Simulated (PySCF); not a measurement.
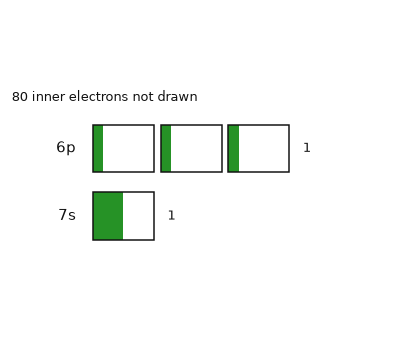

*The outer shells of the nominal configuration: a box for each of the 2l + 1 orbitals, shaded by the share of the shell that is filled, with the electron count at the right.*

**Atomic calculation for Bi⁺**

- system: Bi⁺, configuration 1s2 2s2 2p6 3s2 3p6 3d10 4s2 4p6 4d10 4f14 5s2 5p6 5d10 6s2 6p1 7s1, multiplicity 3.
- method: unrestricted MN15, ANO-RCC-VTZP, spin-free X2C-1e, Gaussian nucleus (PySCF)

## Results in brief

- outcome: converged
- total energy: −21548.4569 hartree
- ⟨S²⟩: 2.002
- ⟨L²⟩: 2.01
- SCF iterations: 8
- hardware: 1 CPU thread, shared host
- CPU time: 13 s (integrals apart)

## Remarks

The driver held the occupations shell by shell, and empty p levels lie below the filled 7s. Radii and densities are those of the two-component orbitals, without the picture-change correction, so the innermost s shells come out slightly too small (about 1 % for 1s near Z = 40, more for heavier atoms). This is not the ground configuration of the species.

## Input file
```python
from pyscf import gto, scf, dft, mp, cc
import basis_set_exchange as bse
mol = gto.M(atom="Bi 0 0 0", charge=1, spin=2, symmetry="D2h",
            basis=gto.basis.parse(bse.get_basis("ANO-RCC-VTZP", elements=["Bi"], fmt="nwchem")),
            nucmod="G")
mf = dft.UKS(mol, xc="MN15").sfx2c1e()
mf.irrep_nelec = {'Ag': (13, 12), 'B1g': (3, 3), 'B2g': (3, 3), 'B3g': (3, 3), 'Au': (1, 1), 'B1u': (6, 6), 'B2u': (7, 6), 'B3u': (6, 6)}
mf.kernel()
```

The script is an equivalent of what the driver set up; the driver started from orbitals of its own, so the log can be shorter than this script's would be, and it computed the properties (radii, ⟨L²⟩, response) afterwards. It held the occupations shell by shell, which the script's counts by irreducible representation don't always enforce.

## The program's output (extracts)
```
damping factor = 0
level_shift factor = 0
DIIS = <class 'pyscf.scf.diis.CDIIS'>
diis_start_cycle = 1
diis_space = 10
diis_damp = 0
SCF conv_tol = 1e-09
SCF conv_tol_grad = None
number electrons alpha = 42  beta = 40
XC functionals = MN15
    H. S. Yu, X. He, S. L. Li, and D. G. Truhlar.,  Chem. Sci. 7, 5032-5051 (2016)
    H. S. Yu, X. He, S. L. Li, and D. G. Truhlar.,  Chem. Sci. 7, 5032-5051 (2016)
cycle= 1 E= -21548.4512762386  delta_E= -0.0425  |g|= 0.274  |ddm|= 0.128
cycle= 2 E= -21548.4531983837  delta_E= -0.00192  |g|= 0.194  |ddm|= 0.0669
cycle= 3 E= -21548.4568862412  delta_E= -0.00369  |g|= 0.0191  |ddm|= 0.0388
cycle= 4 E= -21548.4569469211  delta_E= -6.07e-05  |g|= 0.000307  |ddm|= 0.00566
cycle= 5 E= -21548.4569471706  delta_E= -2.49e-07  |g|= 8.34e-05  |ddm|= 0.00121
cycle= 6 E= -21548.4569472146  delta_E= -4.4e-08  |g|= 3.39e-05  |ddm|= 0.000586
cycle= 7 E= -21548.4569472223  delta_E= -7.73e-09  |g|= 6.27e-06  |ddm|= 0.000316
cycle= 8 E= -21548.4569472225  delta_E= -2.11e-10  |g|= 4.26e-07  |ddm|= 5.76e-05
converged SCF energy = -21548.4569472225  <S^2> = 2.0017332  2S+1 = 3.0011553
```

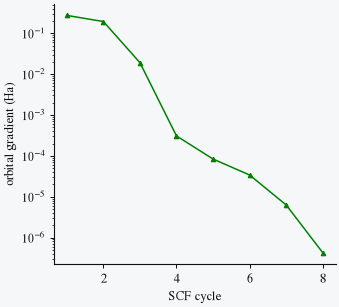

*Convergence: orbital gradient against the SCF cycle.*

The residual falls at every step. It goes from 0.27 to 4.3×10⁻⁷ in 8 steps.

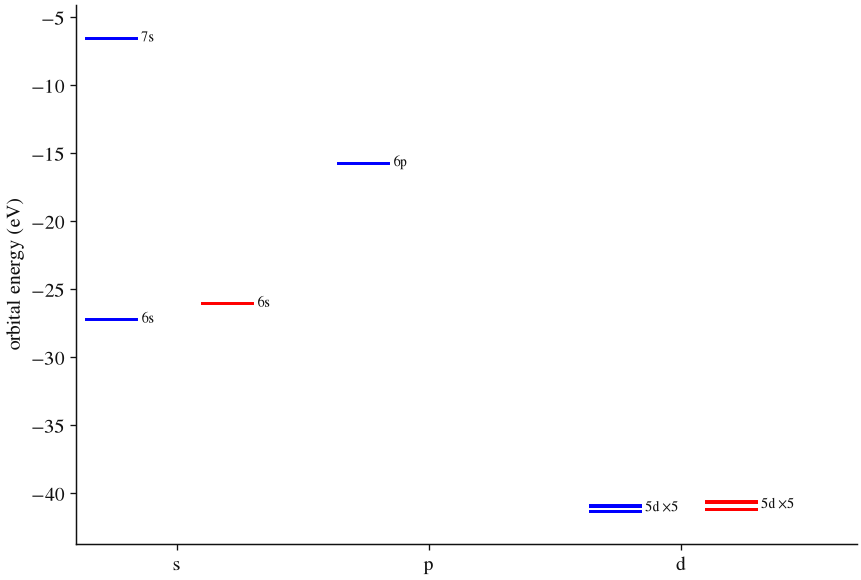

*Orbital energies of the mean field, from the top down to −41.3 eV, by angular momentum, α spin at the left of each column and β at the right; ×n counts the orbitals under one label. Empty levels that the record names by l alone aren't drawn.*

The highest filled orbital is 7s α at −6.51 eV, the lowest empty one p α at −12.2 eV.

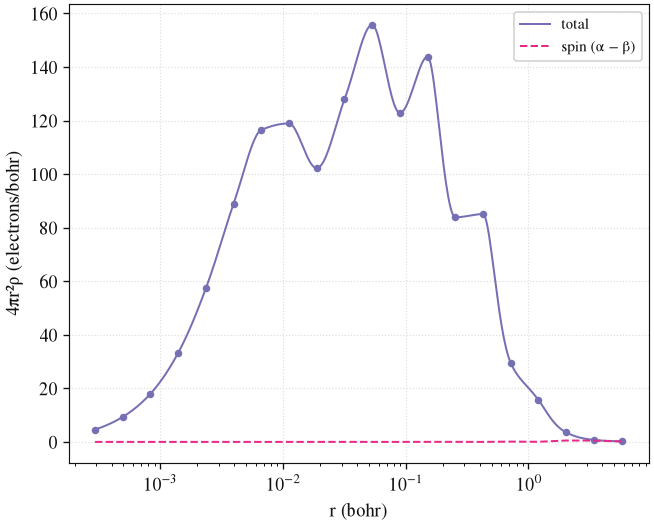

*Spherically averaged radial density 4πr²ρ of the mean field and its spin part; markers are the stored points, which are sparse, and the line is a monotone interpolation between them.*

The largest stored value is 156 electrons/bohr at r = 0.053 bohr. Root-mean-square radii of the shells: 5s 0.881, 5p 1.01, 5d 1.32, 6s 2.23, 6p 2.90, 7s 4.73 bohr.
